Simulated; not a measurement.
## Run report: SiH3O4 (charge −1), molecular dynamics (part 4 of 6)

The same run, continued: SiH3O4, charge −1; RKS PBE/STO-3G. It belongs to a series of runs on one base structure; here: dynamics from the last frame of an earlier run.

Geometry of the input (Å):
```
O  -1.4684  0.2786  1.1006
Si -0.2016  0.0008  0.1619
O  1.3997  0.0065  0.9952
O  -0.0153  1.1795  -1.2064
O  0.2079  -1.4218  -0.8505
H  1.1439  0.5564  1.8423
H  0.6963  0.6374  -1.7380
H  -0.7347  -1.6108  -1.2560
```

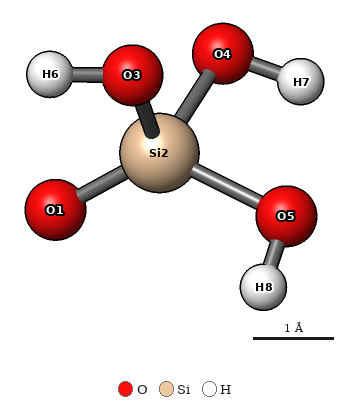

**Figure 1.** The geometry at step 171 of the log (ball-and-stick view, seen at a tilt; atoms are numbered from 1 in the order of the input).

Trajectory as extended XYZ, continued
```
8
Properties=species:S:1:pos:R:3:forces:R:3 step=103 time_fs=51.5 energy=-15892.47547 temperature=170.7
O    -1.5745    0.2212    0.9961    0.4984  -0.1369  -0.0835
Si   -0.1977    0.0651    0.1892   -1.3974   0.1816  -0.5226
O     1.2750   -0.0359    1.1622    0.6765   0.1144   0.2431
O     0.0738    1.2105   -1.1886    0.1741  -0.0370   0.3108
O     0.1611   -1.2662   -0.9659   -0.3178  -1.1149   0.0738
H     0.9640    0.4488    2.0295   -0.0749  -0.0081  -0.0185
H     0.1101    0.4680   -1.9248    0.0649   0.0356   0.0927
H    -0.3511   -2.1386   -0.6270    0.3762   0.9654  -0.0958
8
Properties=species:S:1:pos:R:3:forces:R:3 step=108 time_fs=54.0 energy=-15892.47930 temperature=189.4
O    -1.5730    0.2089    0.9913    0.1274  -0.0951   0.0790
Si   -0.2043    0.0566    0.1881   -0.9667   0.5075  -0.8139
O     1.2652   -0.0305    1.1739    0.6864   0.1626   0.4077
O     0.0807    1.2225   -1.1975    0.1233  -0.1666   0.6104
O     0.1560   -1.2648   -0.9590    0.4088  -0.0829  -0.4384
H     0.9708    0.4540    2.0556   -0.1198  -0.1294  -0.3508
H     0.1735    0.4913   -1.9394    0.0264  -0.0365   0.1337
H    -0.3363   -2.1134   -0.6407   -0.2857  -0.1595   0.3723
8
Properties=species:S:1:pos:R:3:forces:R:3 step=112 time_fs=56.0 energy=-15892.45763 temperature=155.4
O    -1.5704    0.1985    0.9869   -0.2723  -0.0444   0.2752
Si   -0.2106    0.0518    0.1872   -0.3564   0.6565  -1.1360
O     1.2608   -0.0258    1.1838    0.6042   0.1007   0.2193
O     0.0877    1.2313   -1.2027    0.0281  -0.0376   0.9938
O     0.1552   -1.2658   -0.9529    0.8714   0.6964  -0.7435
H     0.9616    0.4626    2.0586   -0.1609  -0.0742  -0.2531
H     0.2220    0.5172   -1.9449    0.0374  -0.2789  -0.0291
H    -0.3256   -2.0935   -0.6316   -0.7515  -1.0185   0.6734
8
Properties=species:S:1:pos:R:3:forces:R:3 step=117 time_fs=58.5 energy=-15892.48146 temperature=158.1
O    -1.5722    0.1870    0.9821   -0.5541  -0.0065   0.4023
Si   -0.2188    0.0461    0.1835    0.2375   0.8758  -1.1581
O     1.2585   -0.0176    1.1963    0.4415  -0.0853  -0.3135
O     0.0971    1.2417   -1.2049    0.0539  -0.4930   0.7056
O     0.1599   -1.2671   -0.9477    0.0448  -0.8119  -0.2474
H     0.9328    0.4725    2.0474   -0.2376   0.1448   0.1944
H     0.2818    0.5254   -1.9533   -0.0675   0.0849   0.3580
H    -0.3515   -2.1096   -0.5954    0.0815   0.2912   0.0587
8
Properties=species:S:1:pos:R:3:forces:R:3 step=121 time_fs=60.5 energy=-15892.47646 temperature=140.5
O    -1.5777    0.1802    0.9794   -0.5555  -0.0052   0.3885
Si   -0.2244    0.0423    0.1803    0.4870   1.0292  -1.1453
O     1.2596   -0.0127    1.2033    0.0222   0.1804  -0.0192
O     0.1040    1.2488   -1.2049    0.0040  -0.5424   0.8084
O     0.1641   -1.2695   -0.9466   -0.3883  -1.4448   0.0773
H     0.8937    0.4927    2.0425    0.0192  -0.0789  -0.0898
H     0.3240    0.5341   -1.9433   -0.0707   0.0689   0.2825
H    -0.3664   -2.1103   -0.5622    0.4822   0.7927  -0.3024
8
Properties=species:S:1:pos:R:3:forces:R:3 step=126 time_fs=63.0 energy=-15892.48554 temperature=172.2
O    -1.5899    0.1738    0.9771   -0.2513  -0.0414   0.2077
Si   -0.2304    0.0373    0.1733    0.5880   1.1615  -0.9593
O     1.2659   -0.0085    1.2110   -0.5756   0.4329   0.1232
O     0.1105    1.2555   -1.2002   -0.1519  -0.3160   1.1404
O     0.1672   -1.2761   -0.9462   -0.2036  -0.9499   0.0132
H     0.8412    0.5114    2.0257    0.3410  -0.2622  -0.2203
H     0.3667    0.5502   -1.9199    0.0383  -0.1949  -0.0834
H    -0.3574   -2.0824   -0.5271    0.2151   0.1700  -0.2214
8
Properties=species:S:1:pos:R:3:forces:R:3 step=130 time_fs=65.0 energy=-15892.47039 temperature=149.7
O    -1.6012    0.1697    0.9765    0.1382  -0.0800  -0.0242
Si   -0.2338    0.0348    0.1653    0.4751   1.1846  -0.6423
O     1.2691   -0.0052    1.2187   -0.8592   0.3924  -0.1458
O     0.1146    1.2581   -1.1944   -0.1648  -0.3654   1.0589
O     0.1668   -1.2833   -0.9458    0.3152   0.0134  -0.3809
H     0.8005    0.5105    2.0069    0.4111  -0.1705   0.0469
H     0.4011    0.5516   -1.9017    0.0462  -0.1244  -0.1127
H    -0.3391   -2.0547   -0.5080   -0.3618  -0.8502   0.2001
8
Properties=species:S:1:pos:R:3:forces:R:3 step=135 time_fs=67.5 energy=-15892.46543 temperature=137.6
O    -1.6113    0.1646    0.9756    0.5973  -0.1227  -0.3254
Si   -0.2364    0.0310    0.1513    0.1629   1.2427   0.0556
O     1.2686   -0.0004    1.2279   -0.9094   0.1869  -0.6352
O     0.1189    1.2587   -1.1868   -0.0511  -0.6051   0.6923
O     0.1681   -1.2927   -0.9469    0.0136  -0.4540  -0.1617
H     0.7724    0.5021    1.9939    0.2658   0.0481   0.4413
H     0.4280    0.5445   -1.8879   -0.0241   0.1673   0.0216
H    -0.3331   -2.0620   -0.4723   -0.0551  -0.4632  -0.0885
8
Properties=species:S:1:pos:R:3:forces:R:3 step=139 time_fs=69.5 energy=-15892.45143 temperature=128.6
O    -1.6183    0.1585    0.9749    0.8771  -0.1358  -0.5326
Si   -0.2388    0.0293    0.1407   -0.0636   1.2046   0.5758
O     1.2672    0.0051    1.2344   -0.9927   0.1803  -0.7207
O     0.1236    1.2582   -1.1838   -0.0441  -0.5780   0.6208
O     0.1699   -1.3018   -0.9507   -0.5975  -1.4263   0.4230
H     0.7644    0.4979    2.0040    0.2395   0.0255   0.3774
H     0.4470    0.5479   -1.8805   -0.0030   0.1654  -0.0438
H    -0.3391   -2.0930   -0.4462    0.5843   0.5643  -0.7000
8
Properties=species:S:1:pos:R:3:forces:R:3 step=144 time_fs=72.0 energy=-15892.47028 temperature=158.1
O    -1.6246    0.1545    0.9722    1.0028  -0.1372  -0.6696
Si   -0.2447    0.0299    0.1293   -0.0680   0.9732   0.8542
O     1.2624    0.0161    1.2407   -1.1465   0.2978  -0.5325
O     0.1307    1.2547   -1.1828   -0.2160  -0.1868   0.8878
O     0.1716   -1.3190   -0.9573   -0.4429  -0.9129   0.3944
H     0.7653    0.5008    2.0322    0.3062  -0.1637  -0.0248
H     0.4560    0.5597   -1.8750    0.1677  -0.1954  -0.3988
H    -0.3221   -2.1029   -0.4463    0.3967   0.3250  -0.5107
8
Properties=species:S:1:pos:R:3:forces:R:3 step=148 time_fs=74.0 energy=-15892.48366 temperature=167.4
O    -1.6268    0.1541    0.9705    0.8883  -0.1288  -0.6613
Si   -0.2530    0.0310    0.1223    0.2030   0.7208   0.8895
O     1.2571    0.0249    1.2445   -1.1003   0.2526  -0.5525
O     0.1363    1.2524   -1.1801   -0.1875  -0.2166   0.7176
O     0.1724   -1.3345   -0.9611    0.1098   0.3430  -0.0711
H     0.7818    0.4939    2.0610    0.1936  -0.1921  -0.2029
H     0.4562    0.5630   -1.8846    0.1157  -0.1234  -0.2691
H    -0.2959   -2.0963   -0.4569   -0.2227  -0.6556   0.1498
8
Properties=species:S:1:pos:R:3:forces:R:3 step=153 time_fs=76.5 energy=-15892.47746 temperature=199.9
O    -1.6270    0.1557    0.9667    0.5634  -0.1149  -0.5413
Si   -0.2655    0.0298    0.1151    0.6588   0.3952   0.9405
O     1.2470    0.0399    1.2457   -0.7613  -0.0391  -0.9635
O     0.1439    1.2490   -1.1710    0.0879  -0.7457  -0.1027
O     0.1770   -1.3534   -0.9652    0.2608   0.9586  -0.1773
H     0.8121    0.4689    2.0931   -0.1966  -0.0007  -0.0250
H     0.4506    0.5532   -1.9092   -0.1763   0.4836   0.4422
H    -0.2727   -2.1177   -0.4660   -0.4366  -0.9371   0.4271
8
Properties=species:S:1:pos:R:3:forces:R:3 step=157 time_fs=78.5 energy=-15892.48098 temperature=210.3
O    -1.6280    0.1584    0.9632    0.3590  -0.1123  -0.4652
Si   -0.2737    0.0271    0.1108    0.8405   0.2822   1.0880
O     1.2386    0.0542    1.2432   -0.4468  -0.2537  -1.3084
O     0.1488    1.2448   -1.1632   -0.0187  -0.4635   0.0554
O     0.1801   -1.3644   -0.9680   -0.3832  -0.1507   0.5154
H     0.8380    0.4442    2.1160   -0.5023   0.1382   0.1672
H     0.4406    0.5658   -1.9095   -0.0688   0.2207   0.2084
H    -0.2741   -2.1673   -0.4585    0.2203   0.3391  -0.2609
8
Properties=species:S:1:pos:R:3:forces:R:3 step=162 time_fs=81.0 energy=-15892.42770 temperature=212.7
O    -1.6291    0.1612    0.9579    0.0812  -0.1166  -0.3458
Si   -0.2823    0.0202    0.1084    0.9800   0.1974   1.1558
O     1.2262    0.0710    1.2382   -0.3759  -0.1217  -0.7765
O     0.1545    1.2368   -1.1514   -0.2850   0.1772   0.6921
O     0.1829   -1.3802   -0.9697   -0.7378  -0.8098   0.9084
H     0.8605    0.4313    2.1558   -0.4614  -0.0869  -0.4697
H     0.4265    0.5819   -1.8937    0.2083  -0.4268  -0.5279
H    -0.2719   -2.2175   -0.4588    0.5906   1.1871  -0.6365
8
Properties=species:S:1:pos:R:3:forces:R:3 step=166 time_fs=83.0 energy=-15892.44822 temperature=216.6
O    -1.6308    0.1636    0.9506   -0.1766  -0.1192  -0.1999
Si   -0.2884    0.0141    0.1077    1.2072  -0.0060   1.0090
O     1.2161    0.0828    1.2352   -0.4211  -0.0276  -0.3738
O     0.1588    1.2296   -1.1368   -0.2185   0.1369   0.4319
O     0.1847   -1.3943   -0.9695   -0.1534   0.4700   0.2921
H     0.8504    0.4312    2.1693   -0.3520  -0.2255  -0.8388
H     0.4171    0.5780   -1.8916    0.1565  -0.3087  -0.4035
H    -0.2567   -2.2071   -0.4889   -0.0421   0.0801   0.0831
8
Properties=species:S:1:pos:R:3:forces:R:3 step=171 time_fs=85.5 energy=-15892.44215 temperature=191.9
O    -1.6323    0.1643    0.9371   -0.5901  -0.1017   0.0770
Si   -0.2930    0.0074    0.1108    1.6453  -0.3034   0.6169
O     1.2022    0.0965    1.2344   -0.2286  -0.2640  -0.8997
O     0.1623    1.2218   -1.1181   -0.0283  -0.1654  -0.2481
O     0.1895   -1.4083   -0.9714    0.4712   1.8829  -0.2922
H     0.8158    0.4308    2.1440   -0.5146  -0.0076  -0.1660
H     0.4081    0.5661   -1.8944   -0.0120   0.1239   0.1045
H    -0.2460   -2.1966   -0.5174   -0.7430  -1.1648   0.8076
8
Properties=species:S:1:pos:R:3:forces:R:3 step=175 time_fs=87.5 energy=-15892.47866 temperature=244.5
O    -1.6302    0.1621    0.9238   -1.0652  -0.0664   0.3923
Si   -0.2956   -0.0014    0.1137    2.0558  -0.3640   0.2548
O     1.1924    0.1042    1.2314   -0.2102  -0.3352  -1.0163
O     0.1643    1.2154   -1.1052   -0.0511  -0.0662  -0.2412
O     0.1940   -1.4155   -0.9745   -0.3198   0.4208   0.5127
H     0.7693    0.4228    2.1221   -0.4885   0.0697   0.1514
H     0.4071    0.5621   -1.8797    0.0293   0.0660  -0.0328
H    -0.2727   -2.2332   -0.5116    0.0496   0.2753  -0.0208
8
Properties=species:S:1:pos:R:3:forces:R:3 step=180 time_fs=90.0 energy=-15892.46852 temperature=210.5
O    -1.6291    0.1574    0.9086   -1.4631  -0.0479   0.6889
Si   -0.2934   -0.0154    0.1212    2.3026  -0.3660  -0.3102
O     1.1847    0.1141    1.2238   -0.5460  -0.1498  -0.2821
O     0.1659    1.2085   -1.0875   -0.0960   0.0917  -0.1562
O     0.1980   -1.4235   -0.9765   -0.8021  -0.4357   0.9423
H     0.6995    0.4175    2.1037   -0.0151  -0.1013  -0.2060
H     0.4012    0.5673   -1.8674    0.0776  -0.0657  -0.2078
H    -0.3059   -2.2588   -0.5189    0.5421   1.0748  -0.4689
8
Properties=species:S:1:pos:R:3:forces:R:3 step=184 time_fs=92.0 energy=-15892.49602 temperature=227.6
O    -1.6332    0.1552    0.9019   -1.3380  -0.0859   0.6745
Si   -0.2886   -0.0262    0.1263    2.0379  -0.3484  -0.6308
O     1.1778    0.1218    1.2166   -0.7785  -0.0505   0.2441
O     0.1689    1.2037   -1.0749   -0.1075   0.1302  -0.1935
O     0.1978   -1.4299   -0.9766   -0.2868   0.4397   0.5071
H     0.6404    0.4153    2.0805    0.3713  -0.1843  -0.3642
H     0.4072    0.5678   -1.8572    0.0828  -0.0792  -0.2347
H    -0.3139   -2.2365   -0.5476    0.0188   0.1784  -0.0024
8
Properties=species:S:1:pos:R:3:forces:R:3 step=189 time_fs=94.5 energy=-15892.47810 temperature=232.2
O    -1.6462    0.1551    0.8950   -0.6555  -0.2079   0.3757
Si   -0.2784   -0.0406    0.1322    1.0406  -0.1809  -0.6765
O     1.1654    0.1289    1.2115   -0.6698  -0.0882   0.4525
O     0.1701    1.1998   -1.0581    0.0048  -0.0410  -0.5704
O     0.1965   -1.4331   -0.9736    0.6005   1.6777  -0.1601
H     0.5821    0.4147    2.0442    0.5273  -0.1214  -0.1057
H     0.4239    0.5662   -1.8486   -0.0063   0.1532   0.0363
H    -0.3162   -2.2019   -0.5685   -0.8417  -1.1915   0.6481
8
Properties=species:S:1:pos:R:3:forces:R:3 step=193 time_fs=96.5 energy=-15892.49039 temperature=231.1
O    -1.6598    0.1541    0.8917    0.0766  -0.3301   0.0441
Si   -0.2678   -0.0522    0.1378   -0.0230   0.1216  -0.5197
O     1.1544    0.1335    1.2129   -0.0666  -0.3201  -0.0119
O     0.1714    1.2002   -1.0461    0.1361  -0.2586  -0.8905
O     0.1980   -1.4310   -0.9711   -0.0209   0.4375   0.2956
H     0.5584    0.4028    2.0150    0.1504   0.1353   0.6725
H     0.4443    0.5710   -1.8472   -0.1190   0.3752   0.3395
H    -0.3458   -2.2140   -0.5610   -0.1337  -0.1608   0.0704
8
Properties=species:S:1:pos:R:3:forces:R:3 step=198 time_fs=99.0 energy=-15892.44304 temperature=129.4
O    -1.6765    0.1532    0.8875    0.9083  -0.4802  -0.3237
Si   -0.2554   -0.0654    0.1427   -1.2050   0.6073  -0.2751
O     1.1471    0.1388    1.2146    0.2989  -0.3897  -0.0191
O     0.1726    1.2000   -1.0375   -0.0092   0.0655  -0.3709
O     0.2007   -1.4267   -0.9686   -0.6480  -0.7927   0.6851
H     0.5442    0.3944    2.0077    0.0217   0.2148   0.9115
H     0.4647    0.5943   -1.8303    0.0342  -0.0082  -0.1242
H    -0.3801   -2.2224   -0.5484    0.5991   0.7832  -0.4837
8
Properties=species:S:1:pos:R:3:forces:R:3 step=202 time_fs=101.0 energy=-15892.44692 temperature=107.8
O    -1.6849    0.1515    0.8823    1.2190  -0.5572  -0.4515
Si   -0.2497   -0.0750    0.1461   -1.7352   0.9256  -0.1543
O     1.1432    0.1420    1.2163    0.1298  -0.2118   0.6665
O     0.1727    1.1962   -1.0329    0.0263   0.0691  -0.3877
O     0.1994   -1.4234   -0.9650   -0.2934  -0.4937   0.4104
H     0.5458    0.3977    2.0347    0.3582   0.0124   0.2429
H     0.4794    0.6026   -1.8314    0.0003  -0.0099  -0.0416
H    -0.3905   -2.1956   -0.5571    0.2950   0.2656  -0.2847
8
Properties=species:S:1:pos:R:3:forces:R:3 step=207 time_fs=103.5 energy=-15892.43783 temperature=138.5
O    -1.6878    0.1452    0.8723    1.1195  -0.5678  -0.3948
Si   -0.2485   -0.0845    0.1515   -1.7132   1.1625  -0.2299
O     1.1404    0.1412    1.2222    0.1360  -0.0995   1.0744
O     0.1722    1.1892   -1.0301    0.0776   0.1274  -0.4170
O     0.1957   -1.4205   -0.9616    0.6045   0.5135  -0.1392
H     0.5773    0.4025    2.0771    0.4460  -0.1523  -0.3293
H     0.4997    0.6223   -1.8446   -0.0866  -0.0455   0.1817
H    -0.4003   -2.1537   -0.5833   -0.5839  -0.9384   0.2541
8
Properties=species:S:1:pos:R:3:forces:R:3 step=211 time_fs=105.5 energy=-15892.45447 temperature=189.7
O    -1.6860    0.1376    0.8610    0.6889  -0.5169  -0.2034
Si   -0.2528   -0.0905    0.1557   -1.2217   1.2687  -0.2744
O     1.1387    0.1407    1.2323    0.3560  -0.1749   0.8014
O     0.1727    1.1830   -1.0284    0.0230   0.2999  -0.2049
O     0.1936   -1.4182   -0.9611    0.5850   0.3391  -0.0971
H     0.6224    0.4019    2.1103    0.1627  -0.1466  -0.3425
H     0.5182    0.6375   -1.8452   -0.0610  -0.2205   0.1211
H    -0.4253   -2.1480   -0.6074   -0.5330  -0.8487   0.1996
8
Properties=species:S:1:pos:R:3:forces:R:3 step=216 time_fs=108.0 energy=-15892.46269 temperature=209.2
O    -1.6839    0.1239    0.8457   -0.0943  -0.4106   0.1426
Si   -0.2643   -0.0961    0.1581   -0.2963   1.3736  -0.1884
O     1.1375    0.1421    1.2444    0.7133  -0.4343  -0.1357
O     0.1727    1.1782   -1.0242   -0.0897   0.4409   0.0943
O     0.1886   -1.4120   -0.9614   -0.1664  -0.8040   0.2076
H     0.6817    0.3936    2.1366   -0.4104   0.0113   0.1884
H     0.5352    0.6388   -1.8285    0.0389  -0.4001  -0.1118
H    -0.4638   -2.1706   -0.6362    0.3049   0.2233  -0.1970
8
Properties=species:S:1:pos:R:3:forces:R:3 step=220 time_fs=110.0 energy=-15892.43207 temperature=193.1
O    -1.6838    0.1093    0.8346   -0.7482  -0.3110   0.4310
Si   -0.2743   -0.0987    0.1594    0.4264   1.2875  -0.1912
O     1.1359    0.1448    1.2510    0.7387  -0.4893  -0.3777
O     0.1748    1.1740   -1.0184   -0.0222   0.3606  -0.0659
O     0.1832   -1.4079   -0.9632   -0.4635  -1.3123   0.2441
H     0.7138    0.3881    2.1601   -0.5677   0.0045   0.1986
H     0.5547    0.6300   -1.8170   -0.0321  -0.3018   0.0309
H    -0.4837   -2.1900   -0.6707    0.6686   0.7617  -0.2698
8
Properties=species:S:1:pos:R:3:forces:R:3 step=225 time_fs=112.5 energy=-15892.41666 temperature=186.9
O    -1.6887    0.0887    0.8246   -1.3727  -0.2153   0.7080
Si   -0.2865   -0.1011    0.1617    1.1907   1.0616  -0.2954
O     1.1367    0.1486    1.2581    0.4649  -0.4053  -0.0840
O     0.1781    1.1670   -1.0108    0.0697   0.2529  -0.2918
O     0.1745   -1.4064   -0.9680   -0.0250  -0.8315   0.0258
H     0.7334    0.3877    2.1909   -0.4557  -0.1355  -0.2874
H     0.5731    0.6102   -1.8010   -0.1362  -0.1524   0.2148
H    -0.4869   -2.1902   -0.7294    0.2643   0.4254   0.0101
8
Properties=species:S:1:pos:R:3:forces:R:3 step=229 time_fs=114.5 energy=-15892.40440 temperature=168.4
O    -1.6964    0.0723    0.8213   -1.5130  -0.1935   0.7797
Si   -0.2926   -0.1016    0.1653    1.4971   0.9266  -0.3687
O     1.1407    0.1516    1.2647    0.3653  -0.4561  -0.2847
O     0.1803    1.1626   -1.0072   -0.1810   0.5153   0.1996
O     0.1662   -1.4079   -0.9736    0.8236   0.2682  -0.1825
H     0.7394    0.3863    2.1970   -0.5067  -0.1142  -0.1804
H     0.5643    0.5948   -1.7752    0.1068  -0.4495  -0.2964
H    -0.4848   -2.1714   -0.7757   -0.5921  -0.4969   0.3334
8
Properties=species:S:1:pos:R:3:forces:R:3 step=234 time_fs=117.0 energy=-15892.42257 temperature=182.0
O    -1.7086    0.0532    0.8218   -1.3174  -0.2111   0.7161
Si   -0.2961   -0.1037    0.1711    1.3759   0.9080  -0.1851
O     1.1473    0.1548    1.2711    0.2743  -0.5615  -0.6165
O     0.1831    1.1597   -1.0011   -0.0719   0.1899  -0.0406
O     0.1579   -1.4069   -0.9785    0.7054   0.0877  -0.1339
H     0.7296    0.3936    2.1871   -0.5661  -0.0332   0.1483
H     0.5462    0.5469   -1.7537    0.0305  -0.1708  -0.1944
H    -0.5072   -2.1755   -0.8141   -0.4307  -0.2090   0.3062
8
Properties=species:S:1:pos:R:3:forces:R:3 step=238 time_fs=119.0 energy=-15892.43264 temperature=188.1
O    -1.7221    0.0381    0.8238   -0.9354  -0.2326   0.5722
Si   -0.2978   -0.1050    0.1768    0.9982   0.8830   0.0231
O     1.1545    0.1547    1.2736   -0.1154  -0.4507  -0.1584
O     0.1856    1.1566   -0.9959    0.2168  -0.3900  -0.6872
O     0.1522   -1.4045   -0.9806    0.0938  -0.7104  -0.0447
H     0.7062    0.3943    2.1885   -0.2546  -0.1343  -0.2307
H     0.5371    0.5038   -1.7501   -0.2357   0.4132   0.3408
H    -0.5333   -2.1937   -0.8371    0.2322   0.6218   0.1849
```

Timing: the PBE/STO-3G dynamics run behind this (8 atoms in its input) took 7.5 min (wall time) on one thread of Arm Neoverse V1, with a peak memory of 0.077 GiB. The command was `dft run input.yaml --threads 1 --pin off --max-ram 2048MiB --backend cpu --events-out ev --progress --plain --runs-dir out`. The host was shared, so the time is rough. The program was a development build.
